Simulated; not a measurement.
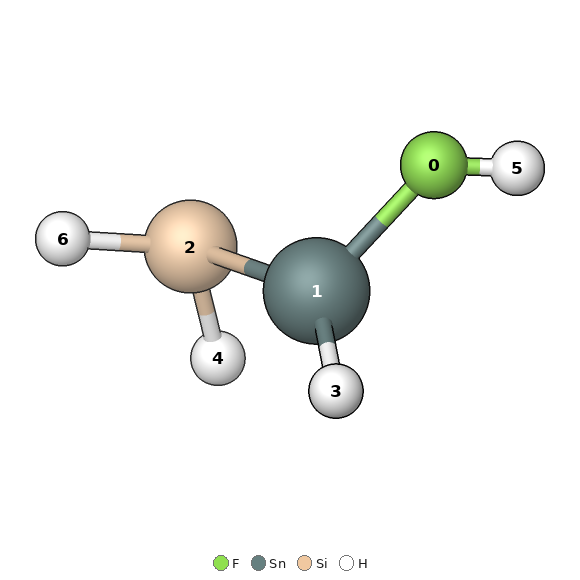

Starting geometry of the run. Atoms are numbered from 0, in the order of the input.

Input file:

```yaml
crystal:
  periodic: [false, false, false]
  atoms:
    - {symbol: F, position_ang: [-1.148551, -1.770348, 1.507601]}
    - {symbol: Sn, position_ang: [-0.713374, -1.105740, -0.198761]}
    - {symbol: Si, position_ang: [0.702827, 1.087350, -0.018264]}
    - {symbol: H, position_ang: [-1.425532, -2.212424, -1.273908]}
    - {symbol: H, position_ang: [1.933136, 0.704327, -0.740607]}
    - {symbol: H, position_ang: [-0.775936, -2.477992, 1.941764]}
    - {symbol: H, position_ang: [-0.164438, 2.055639, -0.720102]}
basis:
  gaussian: {orbitals: def2-SVP}
total_charge: 1
hamiltonian: {xc: pbe, dispersion: d4}
relax: {f_tol: 0.03, max_steps: 250}
```

Command:

```sh
dft run in.yaml --threads 2 --pin off --events-out ev --progress --plain --max-ram 4352MiB
```

What the program printed (its end):

```
867 factors; their error is unknown
mean field -16470.69370243 eV, -605.2868293272 hartree, gradient 2.6e-5 eV, S^2 0.000000; 1 other end points of the search recorded, 0 dependent functions left out
the calculation of the forces begins
reference -16470.69373987 eV, -605.2868307032 hartree; 24, 24 occupied and 54, 54 virtual orbitals, 867 factors
Total energy: -16470.81449448 eV, -605.2912683531 hartree
Atom 0 at    -0.635622    -1.862514     1.623960 Å, force    -0.000523    -0.020096    -0.001359 eV/Å
Atom 1 at    -0.939158    -0.248052    -0.174094 Å, force     0.004593    -0.001757    -0.002210 eV/Å
Atom 2 at     0.816012     1.569044     0.020958 Å, force     0.001226    -0.003956     0.008961 eV/Å
Atom 3 at    -1.439001    -1.588088    -1.188373 Å, force     0.003515     0.007439     0.003664 eV/Å
Atom 4 at     1.152653    -0.045573    -0.047676 Å, force    -0.002863     0.003451    -0.001305 eV/Å
Atom 5 at    -0.690609    -2.806327     1.671609 Å, force    -0.000093     0.020899    -0.000084 eV/Å
Atom 6 at     0.143858     1.262322    -1.408660 Å, force    -0.005856    -0.005980    -0.007667 eV/Å
Dipole moment:     0.038214    -0.424495     0.059663 e Å
```

Cost: the run behind this (7 atoms in its input) took 30 s of wall time on 2 threads of Arm Neoverse V1. The host was shared, so the time is rough. The program was a development build.
